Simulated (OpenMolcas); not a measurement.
## Pr³⁺ complex: multiconfigurational calculation

System: Pr³⁺ with 6 ligands (O; trigonal antiprism, 2.28 Å), neutralised by 6 outer point charges of +1.5 e, whose field is part of the energies.
Method: state-averaged CASSCF, active space 2 electrons in the shell 4f, basis ANO-RCC-VDZP on the metal and ANO-RCC-VDZP on the ligands, DKH2 scalar Hamiltonian, spin-orbit coupling by RASSI with atomic mean-field integrals (OpenMolcas).

**Input**
```
&GATEWAY
Coord
7

Pr 0.0 0.0 0.0
O 0.000000 1.967775 1.151635
O -1.704143 -0.983887 1.151635
O 1.704143 -0.983887 1.151635
O 0.000000 -1.967775 -1.151635
O 1.704143 0.983887 -1.151635
O -1.704143 0.983887 -1.151635
Basis=Pr.ANO-RCC-VDZP,O.ANO-RCC-VDZP
Group=XYZ
NoMove
AngMom=0.0 0.0 0.0
AMFI
RICD
XField
3 Angstrom 0
0.000000 4.384340 2.565923 1.500000
3.796950 -2.192169 2.565924 1.500000
3.796950 2.192169 -2.565924 1.500000
&SEWARD
&RASSCF
FileOrb=start.orb
Symmetry=1
Spin=3
nActEl=2 0 0
Inactive=30 27
Ras2=0 7
CIRoot=21 21 1
SDav=21
CIMx=300
Iter=150 100
PrWF=0.3
OrbListing=Nothing
MaxOrb=0
LevShft=1.0
>>> COPY $Project.JobIph JOB001
&RASSCF
FileOrb=start.orb
Symmetry=1
Spin=1
nActEl=2 0 0
Inactive=30 27
Ras2=0 7
CIRoot=28 28 1
SDav=28
CIMx=300
Iter=150 100
PrWF=0.3
OrbListing=Nothing
MaxOrb=0
CIOnly
LevShft=1.0
>>> COPY $Project.JobIph JOB002
&RASSI
NrOfJobIphs=2 21 27
1 2 3 4 5 6 7 8 9 10 11 12 13 14 15 16 17 18 19 20 21
1 2 3 4 5 6 7 8 9 10 11 12 13 14 15 16 17 18 19 20 21 22 23 24 25 26 27
IphNames
JOB001
JOB002
EJob
SpinOrbit
DIPRint=1.0
SOCoupling=1000.0
Subsets=2
Property=9
'ANGMOM' 1 'ANGMOM' 2 'ANGMOM' 3 'MLTPL  1' 1 'MLTPL  1' 2 'MLTPL  1' 3
'AMFI' 1 'AMFI' 2 'AMFI' 3
SOProperty=3
'ANGMOM' 1 'ANGMOM' 2 'ANGMOM' 3
```

The file start.orb holds starting orbitals from an earlier step. A driver script formed the levels outside the program, from RASSI's spin-orbit matrix and the active-space energies, averaged over the components of each term or state.

Hardware: 1 thread of Arm Neoverse V1, 24 GiB of memory available, shared host.

Run as:
```bash
OMP_NUM_THREADS=1 MOLCAS_MEM=2457 MOLCAS_PROJECT=a pymolcas a.inp > a.log  # once for each step of the input, in one work folder
```

**Output (extracts)**
```
--- SEWARD ---
Basis set label: PR.ANO-RCC...7S6P4D2F1G.

      Electronic valence basis set:
      ------------------
      Associated Effective Charge  59.000000 au
      Associated Actual Charge     59.000000 au
      Nuclear Model: Point charge

      Shell  nPrim  nBasis  Cartesian Spherical Contaminant
         s      25       7        X
         p      22       6        X
         d      15       4                 X
         f      11       2                 X
         g       4       1                 X
                  Relativistic Douglas-Kroll-Hess integrals:
                    - DKH order of Hamiltonian: 2
                    - DKH order of Properties : 0
                  Atomic mean-field integrals
--- RASSCF ---
Wave function specifications:
      -----------------------------

      Number of closed shell electrons         114
      Number of electrons in active shells       2
      Max number of holes in RAS1 space          0
      Max nr of electrons in RAS3 space          0
      Number of inactive orbitals               57
      Number of active orbitals                  7
      Number of secondary orbitals              88
      Spin quantum number                      1.0
      State symmetry                             1
Orbital specifications:
      -----------------------

      Symmetry species                           1   2
                                                ag  au
      Frozen orbitals                            0   0
      Inactive orbitals                         30  27
      Active orbitals                            0   7
      RAS1 orbitals                              0   0
      RAS2 orbitals                              0   7
      RAS3 orbitals                              0   0
      Secondary orbitals                        48  40
      Deleted orbitals                           0   0
      Number of basis functions                 78  74
      Number of CSFs                            21
      Number of root(s) required                21
      Iter CI   SX   CI       RASSCF       Energy    max ROT     max BLB   max BLB  Level Ln srch  Step   QN
          iter iter root      energy       change     param      element    value   shift minimum  type update
 Nr of preliminary CI iterations:   1
      Total energies have been shifted. Add                -9000.00 au
        1   1   10    0  -679.11525417    0.00E+00  -9.07E-02   15  49 2 -6.40E-01*  1.00   0.00    SX    NO
        2   1   11    0  -681.56887389   -2.45E+00* -6.27E-02   16  50 2 -3.18E-01*  1.08   0.00    SX    NO
        3   1   11    0  -682.23804865   -6.69E-01* -2.51E-02   16  50 2 -9.90E-02*  1.12   0.00    SX    NO
        4   1   11    0  -682.36327645   -1.25E-01* -2.12E-02   16  43 2 -6.85E-02*  1.13   0.00    SX    NO
        5   1   11    0  -682.41525930   -5.20E-02* -2.50E-02   16  43 2 -5.78E-02*  1.13   2.50    LS   YES
        6   1   11    0  -682.45577858   -4.05E-02* -2.39E-02   16  43 2 -4.40E-02*  1.12   2.20    LS   YES
        7   1   11    0  -682.47249437   -1.67E-02*  1.88E-02   24  66 2 -3.40E-02*  1.12   1.26    QN   YES
        8   1   10    0  -682.49002680   -1.75E-02*  2.31E-02   24  66 2 -3.52E-02*  1.11   2.50    LS   YES
        9   1   10    0  -682.50194333   -1.19E-02*  1.41E-02   24  66 2 -3.61E-02*  1.10   1.63    QN   YES
       10   1   10    0  -682.51030389   -8.36E-03*  7.68E-03   14  48 2 -1.06E-02*  1.09   1.59    LS   YES
        ...
       22   1    6    0  -682.51475958   -1.95E-07*  3.38E-05   19  35 1  5.69E-05   1.09   2.03    LS   YES
       23   1    6    0  -682.51475965   -6.71E-08* -2.60E-05   13  48 2 -7.99E-05   1.09   1.00    QN   YES
       24   1    5    0  -682.51475967   -2.20E-08* -1.72E-05   19  45 1  2.14E-05   1.09   1.69    QN   YES
       25   1    5    0  -682.51475968   -9.94E-09   8.26E-06   13  48 2  1.95E-05   1.09   1.30    QN   YES
      Convergence after 25 iterations
       26   1    5    0  -682.51475968   -2.73E-09   8.26E-06   13  48 2  1.13E-05   1.09   1.30    QN   YES
      Natural orbitals and occupation numbers for root  1
      sym 2:   0.573114  -0.000000   0.417196   0.573114   0.417196   0.009690   0.009690
      Natural orbitals and occupation numbers for root  2
      sym 2:   0.538641  -0.000000   0.538641   0.000406   0.460952   0.000406   0.460952
      Natural orbitals and occupation numbers for root  3
      sym 2:  -0.000000   0.027223   0.627078   0.345699   0.627078   0.027223   0.345699
::    RASSCF root number  1 Total energy:  -9682.54412594
::    RASSCF root number  2 Total energy:  -9682.54412594
::    RASSCF root number  3 Total energy:  -9682.54412382
::    RASSCF root number  4 Total energy:  -9682.54271353
::    RASSCF root number  5 Total energy:  -9682.54271352
::    RASSCF root number  6 Total energy:  -9682.54163263
::    RASSCF root number  7 Total energy:  -9682.54105457
::    RASSCF root number  8 Total energy:  -9682.54039034
::    RASSCF root number  9 Total energy:  -9682.54039034
::    RASSCF root number 10 Total energy:  -9682.53824910
::    RASSCF root number 11 Total energy:  -9682.53824910
::    RASSCF root number 12 Total energy:  -9682.51615638
::    RASSCF root number 13 Total energy:  -9682.51539041
::    RASSCF root number 14 Total energy:  -9682.51539041
::    RASSCF root number 15 Total energy:  -9682.51452842
::    RASSCF root number 16 Total energy:  -9682.51393037
::    RASSCF root number 17 Total energy:  -9682.51393037
::    RASSCF root number 18 Total energy:  -9682.51246535
::    RASSCF root number 19 Total energy:  -9682.41785391
::    RASSCF root number 20 Total energy:  -9682.41785391
::    RASSCF root number 21 Total energy:  -9682.41468492
--- RASSCF ---
Wave function specifications:
      -----------------------------

      Number of closed shell electrons         114
      Number of electrons in active shells       2
      Max number of holes in RAS1 space          0
      Max nr of electrons in RAS3 space          0
      Number of inactive orbitals               57
      Number of active orbitals                  7
      Number of secondary orbitals              88
      Spin quantum number                      0.0
      State symmetry                             1
Orbital specifications:
      -----------------------

      Symmetry species                           1   2
                                                ag  au
      Frozen orbitals                            0   0
      Inactive orbitals                         30  27
      Active orbitals                            0   7
      RAS1 orbitals                              0   0
      RAS2 orbitals                              0   7
      RAS3 orbitals                              0   0
      Secondary orbitals                        48  40
      Deleted orbitals                           0   0
      Number of basis functions                 78  74
      Number of CSFs                            28
      Number of root(s) required                28
      Iter CI   SX   CI       RASSCF       Energy    max ROT     max BLB   max BLB  Level Ln srch  Step   QN
          iter iter root      energy       change     param      element    value   shift minimum  type update
 Nr of preliminary CI iterations:   1
        1   1    0    0 -9682.45206431    0.00E+00   0.00E+00   33  40 2 -5.14E-03*  0.00   0.00    SX    NO
      Natural orbitals and occupation numbers for root  1
      sym 2:   1.170848   0.336075   0.016527   0.038279   0.016527   0.336075   0.085669
      Natural orbitals and occupation numbers for root  2
      sym 2:   0.577215   0.113139   0.746539   0.000000   0.523043   0.019503   0.020561
      Natural orbitals and occupation numbers for root  3
      sym 2:   0.729461   0.034813   0.236556   0.000000   0.729208   0.034463   0.235498
::    RASSCF root number  1 Total energy:  -9682.51347968
::    RASSCF root number  2 Total energy:  -9682.51290034
::    RASSCF root number  3 Total energy:  -9682.51290033
::    RASSCF root number  4 Total energy:  -9682.51195483
::    RASSCF root number  5 Total energy:  -9682.51195483
::    RASSCF root number  6 Total energy:  -9682.51192519
::    RASSCF root number  7 Total energy:  -9682.50899238
::    RASSCF root number  8 Total energy:  -9682.50899238
::    RASSCF root number  9 Total energy:  -9682.50848202
::    RASSCF root number 10 Total energy:  -9682.44997667
::    RASSCF root number 11 Total energy:  -9682.44997667
::    RASSCF root number 12 Total energy:  -9682.44816100
::    RASSCF root number 13 Total energy:  -9682.44484534
::    RASSCF root number 14 Total energy:  -9682.44484534
::    RASSCF root number 15 Total energy:  -9682.43166210
::    RASSCF root number 16 Total energy:  -9682.43122716
::    RASSCF root number 17 Total energy:  -9682.43122715
::    RASSCF root number 18 Total energy:  -9682.43004767
::    RASSCF root number 19 Total energy:  -9682.43004767
::    RASSCF root number 20 Total energy:  -9682.42868335
::    RASSCF root number 21 Total energy:  -9682.42743639
::    RASSCF root number 22 Total energy:  -9682.42489564
::    RASSCF root number 23 Total energy:  -9682.42489564
::    RASSCF root number 24 Total energy:  -9682.42407831
::    RASSCF root number 25 Total energy:  -9682.42371177
::    RASSCF root number 26 Total energy:  -9682.42335515
::    RASSCF root number 27 Total energy:  -9682.42335515
::    RASSCF root number 28 Total energy:  -9682.26379048
--- RASSI ---
SPIN-FREE ENERGIES:
  (Shifted by EMIN (a.u.) =      -9682.5441259391)

 SF State       Relative EMIN(au)   Rel lowest level(eV)    D:o, cm**(-1)

     1             0.0000000000        0.0000000000              0.0000
     2             0.0000000017        0.0000000457              0.0004
     3             0.0000021203        0.0000576972              0.4654
     4             0.0014124140        0.0384337434            309.9890
     5             0.0014124152        0.0384337747            309.9893
     6             0.0024933049        0.0678462818            547.2172
     7             0.0030713695        0.0835762208            674.0877
     8             0.0037355979        0.1016507977            819.8690
     9             0.0037356014        0.1016508914            819.8697
    10             0.0058768352        0.1599168331           1289.8162
    11             0.0058768352        0.1599168331           1289.8162
    12             0.0279695577        0.7610904386           6138.6084
    13             0.0287355298        0.7819335993           6306.7198
    14             0.0287355298        0.7819335993           6306.7198
    15             0.0295975182        0.8053895003           6495.9044
    16             0.0301955651        0.8216631844           6627.1605
    17             0.0301955661        0.8216632128           6627.1607
    22             0.0306462546        0.8339270722           6726.0754
    23             0.0312256031        0.8496919474           6853.2277
    24             0.0312256049        0.8496919962           6853.2281
    18             0.0316605922        0.8615286034           6948.6968
    25             0.0321711084        0.8754204573           7060.7422
    26             0.0321711095        0.8754204853           7060.7424
    27             0.0322007452        0.8762269150           7067.2467
    28             0.0351335580        0.9560328181           7710.9247
    29             0.0351335592        0.9560328497           7710.9250
    30             0.0356439228        0.9699205520           7822.9368
    31             0.0941492694        2.5619321354          20663.3762
    32             0.0941492694        2.5619321354          20663.3762
    33             0.0959649363        2.6113389470          21061.8690
    34             0.0992805970        2.7015626720          21789.5724
    35             0.0992805976        2.7015626879          21789.5726
    36             0.1124638426        3.0602970609          24682.9604
    37             0.1128987817        3.0721323548          24778.4185
    38             0.1128987887        3.0721325473          24778.4200
    39             0.1140782717        3.1042279137          25037.2866
    40             0.1140782724        3.1042279332          25037.2868
    41             0.1154425863        3.1413528046          25336.7191
    42             0.1166895509        3.1752844401          25610.3962
    43             0.1192302948        3.2444216039          26168.0250
Eigenvalues of complex Hamiltonian:
   -----------------------------------
  (Shifted by EMIN (a.u.) =      -9682.5441259391)

 SO State       Relative EMIN(au)   Rel lowest level(eV)    D:o, cm**(-1)

     1            -0.0118857931        0.0000000000              0.0000
     2            -0.0110010856        0.0240741168            194.1708
     3            -0.0110010823        0.0240742061            194.1716
     4            -0.0098961346        0.0541413649            436.6796
     5            -0.0098961328        0.0541414142            436.6800
     6            -0.0098746457        0.0547261077            441.3958
     7            -0.0083837311        0.0952959621            768.6138
     8            -0.0068181858        0.1378966173           1112.2112
     9            -0.0068181842        0.1378966623           1112.2116
    10            -0.0009450123        0.2977138123           2401.2238
    11            -0.0009030015        0.2988569826           2410.4441
    12            -0.0009029986        0.2988570622           2410.4448
    13            -0.0002835755        0.3157124230           2546.3924
    14            -0.0002835736        0.3157124755           2546.3928
    15             0.0000069747        0.3236186982           2610.1608
    16             0.0012538420        0.3575476841           2883.8166
    17             0.0016776847        0.3690810313           2976.8393
    18             0.0016776864        0.3690810783           2976.8397
    19             0.0031454013        0.4090196352           3298.9658
    20             0.0031454013        0.4090196349           3298.9658
    21             0.0093101708        0.5767715583           4651.9763
    22             0.0093101734        0.5767716299           4651.9769
    23             0.0093423954        0.5776484348           4659.0488
    24             0.0097634711        0.5891064892           4751.4643
    25             0.0097634728        0.5891065343           4751.4646
    26             0.0106571158        0.6134238004           4947.5966
    27             0.0114014857        0.6336791361           5110.9669
    28             0.0120541509        0.6514390632           5254.2104
    29             0.0120541534        0.6514391312           5254.2109
    30             0.0128237435        0.6723807424           5423.1164
    31             0.0128237434        0.6723807412           5423.1164
    32             0.0143485489        0.7138728126           5757.7725
    33             0.0143962393        0.7151705349           5768.2394
    34             0.0207027998        0.8867807887           7152.3694
    35             0.0207028002        0.8867807986           7152.3695
    36             0.0214141070        0.9061364415           7308.4833
    37             0.0214141076        0.9061364594           7308.4834
    38             0.0216943189        0.9137613974           7369.9827
    39             0.0261336324        1.0345612706           8344.2994
    40             0.0263846137        1.0413908192           8399.3834
    41             0.0263846148        1.0413908495           8399.3837
Weights of the five most important spin-orbit-free states for each spin-orbit state.

 SO State  Total energy (au)           Spin-free states, spin, and weights
 -------------------------------------------------------------------------------------------------------
    1        -0.011886       3 1.0  0.3588    1 1.0  0.3033    2 1.0  0.3033   22 0.0  0.0252    7 1.0  0.0029
    2        -0.011001       1 1.0  0.3453    3 1.0  0.2133    5 1.0  0.1704    4 1.0  0.1624    8 1.0  0.0426
    3        -0.011001       2 1.0  0.3453    3 1.0  0.2133    4 1.0  0.1704    5 1.0  0.1624    9 1.0  0.0426
    4        -0.009896       4 1.0  0.3581    6 1.0  0.2039    7 1.0  0.1363    2 1.0  0.0645    1 1.0  0.0566
    5        -0.009896       5 1.0  0.3581    6 1.0  0.2039    7 1.0  0.1363    1 1.0  0.0646    2 1.0  0.0567
    6        -0.009875       6 1.0  0.2529    1 1.0  0.1699    2 1.0  0.1699    9 1.0  0.1230    8 1.0  0.1230
    7        -0.008384       7 1.0  0.3765    9 1.0  0.2789    8 1.0  0.2789   30 0.0  0.0219    5 1.0  0.0155
    8        -0.006818      11 1.0  0.2964   10 1.0  0.2964    8 1.0  0.2661    7 1.0  0.0670   29 0.0  0.0236
    9        -0.006818      10 1.0  0.2964   11 1.0  0.2964    9 1.0  0.2661    7 1.0  0.0670   28 0.0  0.0236
   10        -0.000945       1 1.0  0.3200    2 1.0  0.3200    6 1.0  0.2085    5 1.0  0.0347    4 1.0  0.0347
   11        -0.000903       3 1.0  0.3815    4 1.0  0.2865    5 1.0  0.1918    2 1.0  0.0622    9 1.0  0.0503
   12        -0.000903       3 1.0  0.3815    5 1.0  0.2865    4 1.0  0.1918    1 1.0  0.0622    8 1.0  0.0503
```

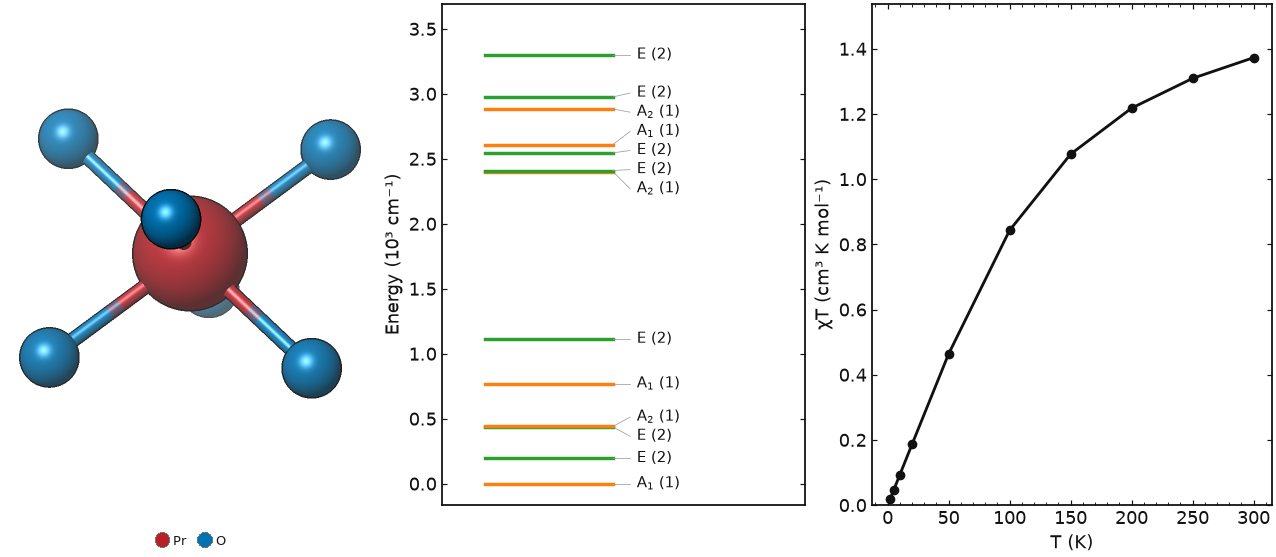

Figure 1. Pr³⁺ (4f²) with 6 ligands, O²⁻, at 2.28 Å (arrangement: trigonal antiprism, D3d), axial distortion 1.09, neutralised by outer point charges of +1.5 e, and its levels and susceptibility. Labels give the representation in O, Td, D4 or D3 as the site allows (double group for half-integer spin) where it could be assigned and, in brackets, the degeneracy; spin-free states, where drawn, share the zero of the spin-orbit levels. Powder susceptibility by Van Vleck's formula. The ground level is A₁, non-degenerate, 97 % from states of spin multiplicity 3 (of the 28 states of multiplicity 1, 27 enter the spin-orbit step), effective J = 4.02, with |mJ| = 3 the largest share (51 %). The next level lies at 194 cm⁻¹ (E). The lowest J multiplet spreads over 1,110 cm⁻¹. χT is 0.0187 cm³ K mol⁻¹ at 2 K and 1.37 at 300 K, an effective moment of 3.31 μB. The active orbitals hold 99 to 100 % metal character (Löwdin), and the Mulliken charge of the metal is +1.57.

**Key numbers**

- outcome: converged
- energy of the lowest spin-free term: −9682.54413 hartree
- energy of the lowest spin-orbit level: −9682.55601 hartree
- largest spread among components of a term: 0.0 cm⁻¹
- wall time: 35 s
- peak memory: 0.6 GiB

**Remarks**

Without dynamic correlation the splittings between terms come out too large, often by 20 to 50 %. Caveats: bare point charges leave oxide and sulfide ligands too diffuse, field too small; distances are set from ionic radii, not optimised.
